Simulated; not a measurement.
# Relaxation around Be on the Cd site in CdSe

Be on the Cd site in CdSe, a crystal with space group P6₃mc: neutral, in a supercell of 72 atoms. The atoms were relaxed with PBE.

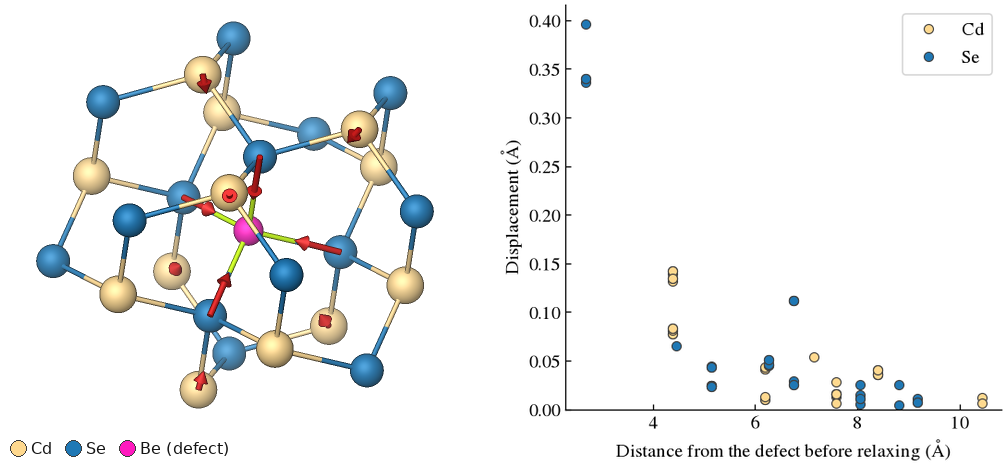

Left: the surroundings of the defect before relaxing, with arrows 4 times as long as the displacements. Right: how far each other atom moves.

The nearest neighbours of the Be atom are four Se. Their distance from it shrinks from 2.68 to 2.33 Å on average. The largest displacement of another atom is 0.40 Å; beyond 6.6 Å, half the shortest distance between a defect and its periodic image, no atom moves by more than 0.12 Å.

Cost of the run (relaxation of atoms, PBE, BeCd35Se36, 72 atoms, k-mesh 1×1×1, cutoff 420 eV): 3.6 min of wall time on 4 threads of Arm Neoverse V2, shared host.
